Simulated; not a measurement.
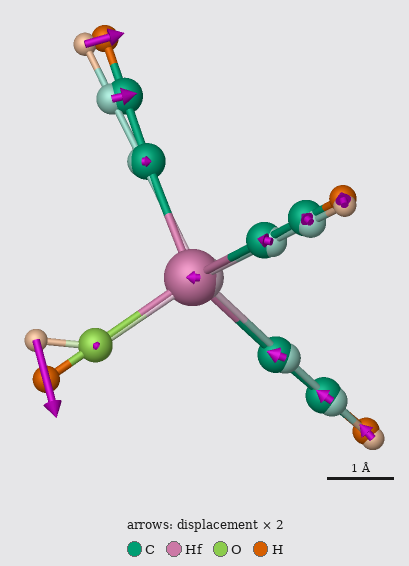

A relaxation of C6H4HfO. The starting structure is drawn faded, the final one solid; purple arrows show the displacements, magnified 2 times. The two geometries are superimposed by the best rigid fit.

Style: ball-and-stick. Shown from a free direction.

The start comes from GFN2-xTB.

All numbers below come from an electronic-structure code, RKS PBE0-D4/def2-TZVP.

The input:
```yaml
crystal:
  periodic: [false, false, false]
  atoms:
    - {symbol: C, position_ang: [-2.657820, 2.000470, 0.706300]}
    - {symbol: C, position_ang: [-1.761070, 1.281930, 0.329480]}
    - {symbol: Hf, position_ang: [-0.089890, -0.042780, -0.355250]}
    - {symbol: O, position_ang: [-0.426030, -0.594690, -2.201140]}
    - {symbol: C, position_ang: [1.842960, 1.090350, -0.309720]}
    - {symbol: C, position_ang: [2.884740, 1.703390, -0.285100]}
    - {symbol: C, position_ang: [0.017280, -1.976620, 0.782720]}
    - {symbol: C, position_ang: [0.078690, -3.020730, 1.389510]}
    - {symbol: H, position_ang: [-3.441120, 2.629220, 1.034890]}
    - {symbol: H, position_ang: [-0.374530, -1.377210, -2.751460]}
    - {symbol: H, position_ang: [3.795660, 2.238710, -0.262150]}
    - {symbol: H, position_ang: [0.131130, -3.932030, 1.921910]}
basis:
  gaussian: {orbitals: def2-TZVP}
hamiltonian: {xc: pbe0, dispersion: d4}
relax: {f_tol: 0.005, max_steps: 150}
```

Run as
```bash
dft run in.yaml --threads 4 --pin off --events-out ev --progress --plain --max-ram 11315MiB
```

Question: Atoms of which element are displaced furthest, and by how much?

Answer: Hydrogen: up to 0.64 Å, against 0.20 Å for carbon.

Question: Describe the change and its energy.

Answer: The energy falls by 18.3 kJ/mol in 12 accepted moves (14 points after the start). The largest force component goes from 1.4 to 0.00036 eV/Å. The line search rejected the trial steps at points 5, 8 of the run, counted from 0. The forces were under the threshold at step 11 (counted from 0), but the run went on from there. The atom that moves furthest after the best rigid fit is H10 (0.64 Å). By element the largest moves are H 0.64 Å, C 0.20 Å, Hf 0.11 Å, O 0.05 Å. Near-neighbour distances that change, for instance: Hf3–O4 1.956 → 1.888 Å, Hf3–C7 2.246 → 2.183 Å, C2–Hf3 2.240 → 2.183 Å, C1–H9 1.057 → 1.067 Å. Bond angles that change, for instance: Hf3–O4–H10 139.8° → 180.0°, O4–Hf3–C7 104.1° → 109.0°, C2–Hf3–C7 112.9° → 109.9°.

The PBE0-D4/def2-TZVP relaxation behind this (12 atoms in its input) took 1.8 min of wall time on 4 threads of Arm Neoverse V2. The host was shared, and the program was a development build.
